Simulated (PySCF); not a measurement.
# C3H5N (SMILES C#CNC) at 5 levels

Aim: a comparison of 5 runs (HF/STO-3G, HF/6-31G*, B3LYP/6-31G*, CAM-B3LYP/def2-SVP, TPSS/6-311G**) of C3H5N. Input form: a Python script.

The calculation is run with PySCF 2.14.0.

### 1 Starting point

The species is C3H5N (9 atoms), meant as a singlet with charge 0. SMILES: `C#CNC`. The coordinates come from a PBE0-D4/def2-TZVP relaxation.

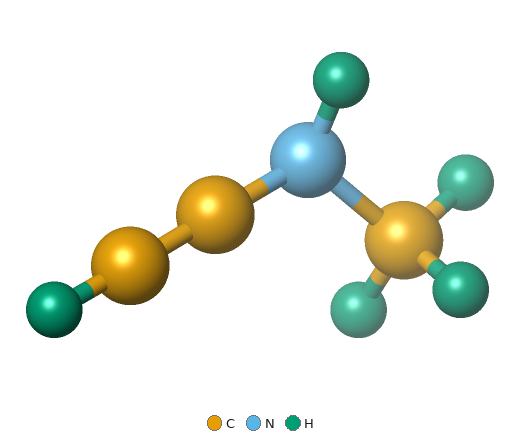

Viewed from a chosen angle; carbon amber, nitrogen blue, hydrogen teal.

### 2 Energy and forces at HF/STO-3G (run 1)

File job.py:

```python
from pyscf import gto, scf

molecule = gto.M(
    atom='''
C       -0.615800       0.605500      -2.023900
C        0.009300       0.441800      -1.008400
N        0.709600       0.206000       0.106500
C        0.090000      -0.595800       1.147700
H       -1.153700       0.750900      -2.928500
H        1.229300       1.001900       0.443900
H        0.825700      -0.788400       1.929400
H       -0.216300      -1.552100       0.723200
H       -0.789500      -0.115900       1.592900
''',
    verbose=4,
    basis='sto-3g',
    max_memory=1860,
)

hf = scf.RHF(molecule)
hf.conv_tol = 1e-10
hf.kernel()
if not hf.converged:
    hf = hf.newton().run(hf.mo_coeff, hf.mo_occ)

e_tot = hf.e_tot
print('Final energy', e_tot)
grad = hf.nuc_grad_method().kernel()
dip = hf.dip_moment()
pop, q = hf.mulliken_pop()
```

On the command line:

```sh
$ OMP_NUM_THREADS=1 python job.py
```

Log:

```text
PySCF version 2.14.0

[... 65 lines left out ...]
converged SCF energy = -168.74719853098
Final energy -168.74719853098048
[... 11 lines left out ...]
Dipole moment(X, Y, Z, Debye): -0.13877,  0.38743,  1.33593
[... 35 lines left out ...]
charge of    8H =      0.06197
```

Wall time 1.7 s (1 thread of Intel Xeon at 2.50GHz (Skylake/Cascade Lake), shared host); peak memory 0.12 GiB.

### 3 Energy and gradient at HF/6-31G(d) (spherical functions) (run 2)

File calc.py:

```python
import pyscf.grad
from pyscf import gto

mol = gto.M(
    atom=[
    ('C', (-0.615800, 0.605500, -2.023900)),
    ('C', (0.009300, 0.441800, -1.008400)),
    ('N', (0.709600, 0.206000, 0.106500)),
    ('C', (0.090000, -0.595800, 1.147700)),
    ('H', (-1.153700, 0.750900, -2.928500)),
    ('H', (1.229300, 1.001900, 0.443900)),
    ('H', (0.825700, -0.788400, 1.929400)),
    ('H', (-0.216300, -1.552100, 0.723200)),
    ('H', (-0.789500, -0.115900, 1.592900)),
],
    basis='6-31g*',
    max_memory=1860,
    verbose=4,
)

mf = mol.RHF()
mf.conv_tol = 1e-10
mf.kernel()
if not mf.converged:
    mf = mf.newton().run(mf.mo_coeff, mf.mo_occ)

etot = mf.e_tot
print('E = %.10f Eh' % etot)
grad = mf.Gradients().kernel()
dip = mf.dip_moment()
pop, q = mf.mulliken_pop()
```

On the command line:

```sh
$ OMP_NUM_THREADS=1 python calc.py
```

Log:

```text
PySCF version 2.14.0

[... 67 lines left out ...]
converged SCF energy = -170.872274661958
[... 12 lines left out ...]
Dipole moment(X, Y, Z, Debye):  0.03710,  0.30242,  1.67743
[... 76 lines left out ...]
charge of    8H =      0.16612
```

Wall time 7.5 s (1 thread of Intel Xeon at 2.50GHz (Skylake/Cascade Lake), shared host); peak memory 0.14 GiB.

### 4 Energy and gradient at B3LYP/6-31G(d) (Cartesian functions) (run 3)

File job.py:

```python
import pyscf.grad
from pyscf import gto, dft

mol = gto.Mole()
mol.atom = [
    ('C', (-0.615800, 0.605500, -2.023900)),
    ('C', (0.009300, 0.441800, -1.008400)),
    ('N', (0.709600, 0.206000, 0.106500)),
    ('C', (0.090000, -0.595800, 1.147700)),
    ('H', (-1.153700, 0.750900, -2.928500)),
    ('H', (1.229300, 1.001900, 0.443900)),
    ('H', (0.825700, -0.788400, 1.929400)),
    ('H', (-0.216300, -1.552100, 0.723200)),
    ('H', (-0.789500, -0.115900, 1.592900)),
]
mol.verbose = 4
mol.basis = '6-31g*'
mol.charge = 0
mol.max_memory = 1860
mol.cart = True
mol.build()

myscf = dft.RKS(mol, xc='b3lyp')
myscf.conv_tol = 1e-10
myscf.grids.level = 5
myscf.kernel()
if not myscf.converged:
    myscf = myscf.newton().run(myscf.mo_coeff, myscf.mo_occ)

e_final = myscf.e_tot
print('E(%s) = %.9f' % ('B3LYP', e_final))
grad = myscf.Gradients().kernel()
dip = myscf.dip_moment()
pop, q = myscf.mulliken_pop()
```

On the command line:

```sh
$ OMP_NUM_THREADS=1 python job.py
```

Log:

```text
PySCF version 2.14.0

[... 80 lines left out ...]
converged SCF energy = -171.986557990243
[... 13 lines left out ...]
Dipole moment(X, Y, Z, Debye):  0.20302,  0.27236,  1.71751
[... 80 lines left out ...]
charge of    8H =      0.15157
```

Wall time 26 s (1 thread of Intel Xeon at 2.50GHz (Skylake/Cascade Lake), shared host); peak memory 0.72 GiB.

Run 4 isn't shown in full; the table further down has it.

### 5 Energy and forces at TPSS/6-311G(d,p) (run 5)

File run.py:

```python
# C#CNC
import pyscf.grad
from pyscf import gto, dft

system = gto.Mole()
system.atom = '''
C     -1.163693     1.144229    -3.824617
C      0.017574     0.834881    -1.905600
N      1.340950     0.389284     0.201256
C      0.170075    -1.125899     2.168839
H     -2.180177     1.418995    -5.534063
H      2.323040     1.893317     0.838849
H      1.560347    -1.489860     3.646038
H     -0.408748    -2.933044     1.366650
H     -1.491939    -0.219019     3.010145
'''
system.basis = '6-311g**'
system.unit = 'bohr'
system.max_memory = 1860
system.spin = 0
system.charge = 0
system.verbose = 3
system.build()

myscf = dft.RKS(system, xc='tpss')
myscf.grids.level = 5
myscf.conv_tol = 1e-10
myscf.kernel()
if not myscf.converged:
    myscf = myscf.newton().run(myscf.mo_coeff, myscf.mo_occ)

e_tot = myscf.e_tot
print('Final energy', e_tot)
grad = myscf.Gradients().kernel()
myscf.analyze()
```

On the command line:

```sh
$ OMP_NUM_THREADS=1 python run.py
```

Log:

```text
converged SCF energy = -172.064288712622
[... 21 lines left out ...]
MO #12  energy= -0.363600869494391 occ= 2
[... 17 lines left out ...]
MO #30  energy= 0.416032857437523  occ= 0
[... 17 lines left out ...]
MO #48  energy= 1.15551048632098   occ= 0
[... 17 lines left out ...]
MO #66  energy= 1.87305825836185   occ= 0
[... 17 lines left out ...]
MO #84  energy= 2.81765727259668   occ= 0
[... 17 lines left out ...]
MO #102 energy= 35.663040182268    occ= 0
[... 10 lines left out ...]
Dipole moment(X, Y, Z, Debye):  0.29862,  0.18271,  1.84904
```

Run time: 87 s. Hardware: 1 thread of Intel Xeon at 2.50GHz (Skylake/Cascade Lake), shared host; peak memory 1 GiB.

### 6 Overview of the runs

```csv
run,level,Cartesian functions,integration grid,energy (Eh),dipole moment (D),HOMO energy (eV),LUMO energy (eV),wall time
1,HF/STO-3G,no,–,-168.747199,1.40,-6.97,10.82,1.7 s
2,HF/6-31G* (spherical functions),no,–,-170.872275,1.70,-8.81,5.73,7.5 s
3,B3LYP/6-31G* (Cartesian functions),yes,5,-171.986558,1.75,-5.56,1.59,26 s
4,CAM-B3LYP/def2-SVP,no,5,-171.767719,1.84,-7.36,2.37,38 s
5,TPSS/6-311G**,no,5,-172.064289,1.88,-4.90,0.38,87 s
```

### 7 Summary of results

```
                       quantity          value
            run 5: total energy  -172.06429 Eh
           run 5: dipole moment         1.88 D
             run 5: HOMO energy       -4.90 eV
             run 5: LUMO energy        0.38 eV
           run 5: HOMO–LUMO gap        5.28 eV
run 5: largest force on an atom     0.906 eV/Å
```

In words: The dipole moment (its size) runs from 1.40 D (HF/STO-3G) to 1.88 D (TPSS/6-311G**). The two ends differ in method and basis. The HOMO–LUMO gap runs from 5.28 eV (TPSS/6-311G**) to 17.79 eV (HF/STO-3G). Totals of different functionals can't be ranked against each other. In run 1 the basis is minimal, so the values are rough. All runs together took 2.7 min, the longest 87 s.
